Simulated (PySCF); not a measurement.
Core-level calculation of SiH2O2F4

- system: SiH2O2F4, SMILES F[Si](F)(F)F.OO
- method: delta-SCF UKS SCAN, pcX-2 on the ionised atom, pcseg-1 elsewhere, spin-free X2C (PySCF 2.14.0)

Figures and captions count atoms from 1; the log counts them from 0 in places.

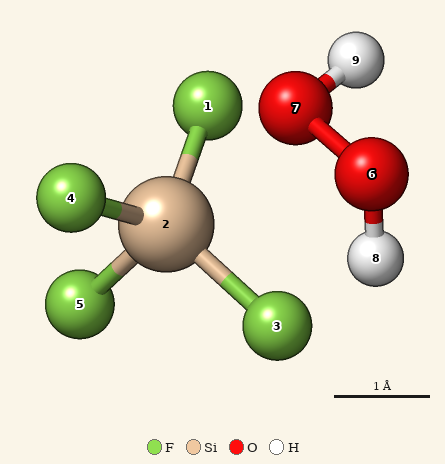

*The structure (ball-and-stick view, seen at a tilt; atoms are numbered from 1 in the order of the input).*

Bond lengths as drawn: F–Si 1.60 to 1.62 Å, H–O 0.97 Å and O–O 1.41 Å.

The input
```
{"job": {"kind": "xps", "holes": 3}, "charge": 0, "multiplicity": 1, "parts": [{"atoms": "0-4", "charge": 0, "multiplicity": 1}, {"atoms": "5-8", "charge": 0, "multiplicity": 1}]}
F     -0.719151    -1.302472     0.645113
Si    -0.697130    -0.026376    -0.334002
F     -0.232887    -0.321663    -1.855469
F     -1.877540     1.038166    -0.196363
F      0.577500     0.780618     0.226566
O     -2.686108    -1.265913    -2.481431
O     -2.429891    -1.279575    -1.096711
H     -1.824624    -0.991874    -2.838909
H     -2.290443    -2.216279    -0.893424
```

The first line tells a small driver script what to run in PySCF; the rest is the geometry in Å.

Machine: 1 CPU thread, shared host.

Launch command:
```bash
OMP_NUM_THREADS=1 python <driver script> task.json out
```

What the program printed
```
ground state, core basis on atom 1 (Si), 154 functions
  cycle   1  E = -841.39548221  |g| = 9.79e-01
  cycle   2  E = -841.14735726  |g| = 1.62e+00
  cycle   3  E = -841.54648929  |g| = 1.19e-01
  cycle   4  E = -841.54819060  |g| = 6.87e-02
  cycle   5  E = -841.54897257  |g| = 2.00e-02
  cycle   6  E = -841.54902901  |g| = 8.52e-03
  cycle   7  E = -841.54904381  |g| = 1.29e-03
  cycle   8  E = -841.54904638  |g| = 8.23e-04
  cycle   9  E = -841.54904357  |g| = 8.99e-05
  E(ground) = -841.52689034 Eh
hole in Si 2p of atom 1
  cycle   1  E = -837.14460436  |g| = 1.24e+00
[... 83 cycles left out ...]
  cycle   6  E = -151.61037154  |g| = 1.01e-04
  E(ground) = -151.61225469 Eh
hole in O 1s of atom 1
  cycle   1  E = -130.95762340  |g| = 2.20e+00
  cycle   2  E = -130.30949282  |g| = 2.31e+00
  cycle   3  E = -131.58142795  |g| = 7.01e-01
  cycle   4  E = -131.69394724  |g| = 3.60e-01
  cycle   5  E = -131.74272576  |g| = 5.37e-02
  cycle   6  E = -131.74375256  |g| = 1.20e-02
  cycle   7  E = -131.74382370  |g| = 3.53e-03
  cycle   8  E = -131.74383389  |g| = 1.38e-03
  cycle   9  E = -131.74383646  |g| = 4.92e-04
  E(ion) = -131.74654685 Eh   <S^2> = 0.7741   hole on atom = 1.000   binding energy = 540.573 eV
```

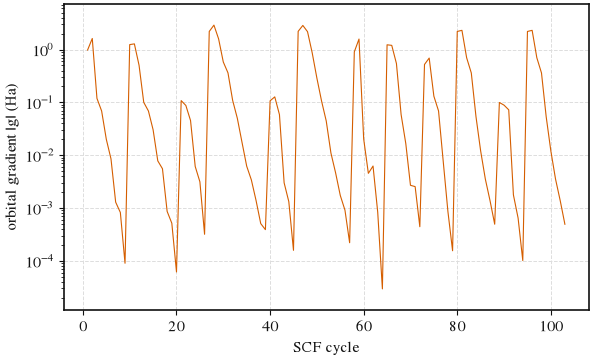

*Convergence of the self-consistent field: orbital gradient |g| against the SCF cycle.*

All cycles printed in the log are drawn one after another.

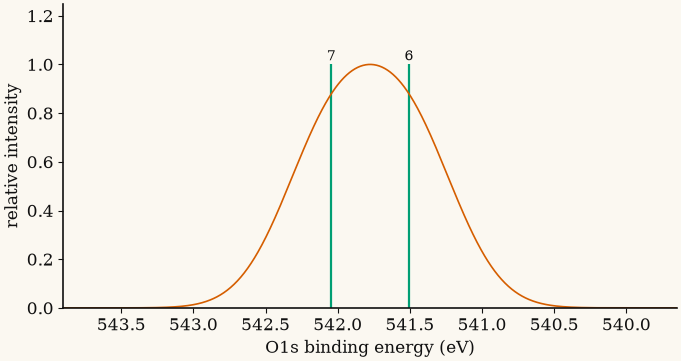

*O1s binding energies by ΔSCF of the atoms computed, labelled by atom number, with a Gaussian envelope of 0.8 eV full width.*

They run from 541.51 eV (atom 6) to 542.04 eV (atom 7).

Results in brief

- outcome: converged
- wall time: 27 s
- peak memory: 0.49 GiB

Hardware used: one thread of Intel Xeon Platinum 8259CL. The machine was shared with other jobs.
